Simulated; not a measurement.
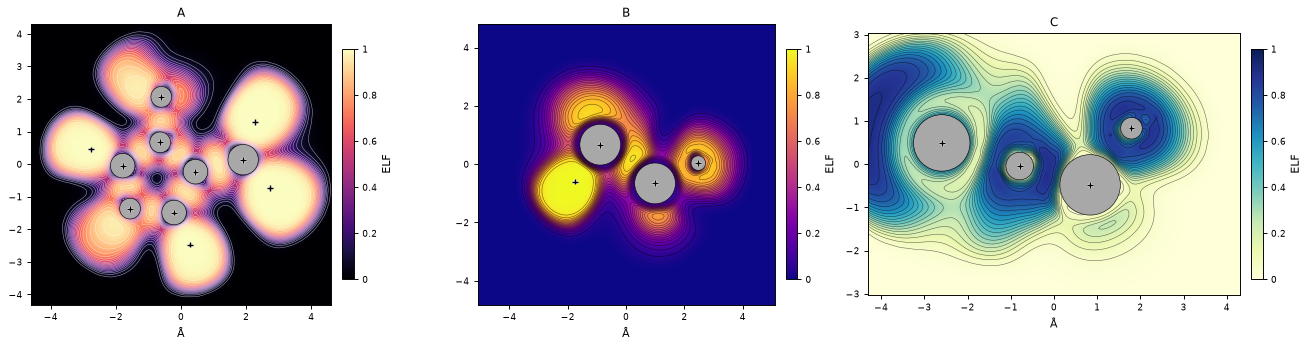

The ELF of 3 systems, each on a plane through atoms (crosses mark nuclei in the plane; grey discs cover the cores).

The calculation used isolated molecule in a Gaussian basis; Kohn-Sham density functional theory, functional PBE0.

System 1: C$_{3}$H$_{6}$BN$_{3}$, the plane of atoms C1, N6 and N7. Geometry: PBE-D3(BJ)/def2-SVP.

```xyz
13

C    -0.1551    0.9177    0.3483
C     1.0281    1.3593    0.9856
C     1.3600    1.7342   -1.0900
B    -1.4247    0.3072    0.8926
N     1.9410    1.8524    0.1092
N     0.1212    1.1885   -1.0085
N    -0.6918    0.9600   -2.1210
H    -1.5325    0.1271    2.0889
H    -2.3436   -0.0086    0.1548
H     1.2261    1.3248    2.0665
H     1.7892    2.0279   -2.0575
H    -0.9292   -0.0419   -2.1402
H    -1.5805    1.4588   -1.9726
```

System 2: FH$_{4}$InSi$_{3}$, the plane of atoms F1, Si3 and Si4. Geometry: r2SCAN-D4/def2-SVP; core potentials replace the inner electrons of In.

```yaml
atoms:
  - { symbol: F, position_ang: [-2.2428, -1.8761, -2.2159] }
  - { symbol: In, position_ang: [0.9718, -2.1246, -0.6964] }
  - { symbol: Si, position_ang: [-1.1212, -0.7524, -1.8099] }
  - { symbol: Si, position_ang: [-1.1375, 0.1577, 0.3033] }
  - { symbol: Si, position_ang: [0.0354, -1.2599, 1.7071] }
  - { symbol: H, position_ang: [-1.0944, 0.2443, -2.9242] }
  - { symbol: H, position_ang: [0.0419, 1.0428, -0.0982] }
  - { symbol: H, position_ang: [0.9112, -0.5350, 2.6789] }
  - { symbol: H, position_ang: [-0.7679, -2.2898, 2.4378] }
```

System 3: F$_{2}$HNSiSn (SMILES F[SiH](F)[N]=[Sn]), the plane of atoms F2, Si4 and N3. Geometry: B3LYP-D3(BJ)/def2-SVP; core potentials replace the inner electrons of Sn.

| atom | x (Å) | y (Å) | z (Å) |
| --- | --- | --- | --- |
| F | 1.1061 | 1.1960 | -3.9156 |
| F | 1.3488 | -0.1893 | -1.7603 |
| N | 1.8582 | 2.4913 | -1.6312 |
| Si | 0.9058 | 1.2728 | -2.3072 |
| Sn | 3.0006 | 3.8056 | -0.9149 |
| H | -0.5415 | 1.4186 | -2.0504 |

Q: Match each panel to its system.

A: Panel A is system 1, C$_{3}$H$_{6}$BN$_{3}$: the plane holds C, B, N and H. C–N (1.34 Å): the ELF peaks at about 0.90 between the atoms, as expected for localised, covalent bonding. Panel B is system 2, FH$_{4}$InSi$_{3}$: the plane holds F, Si and H. Si–F (1.64 Å): the ELF peaks at about 0.85 in the valence shell of F, 0.6 Å from its nucleus, and is about 0.45 at the midpoint. Panel C is system 3, F$_{2}$HNSiSn: the plane holds F, N, Si and Sn. Si–F (1.62 Å): the ELF peaks at about 0.85 in the valence shell of F, 0.6 Å from its nucleus, and is about 0.50 at the midpoint.

Time and hardware: 3 timed runs behind this (inputs of 6 to 13 atoms) took 7.8 to 19 s of wall time each, on 1 to 2 threads of Intel Xeon Platinum 8259CL (Skylake/Cascade Lake). Launch command of the longest: `dft run input.yaml --threads 1 --pin off --max-ram 2610MiB --events-out events.jsonl --progress --plain --runs-dir runs`. The hosts were shared, so the times are rough. The program was a development build.
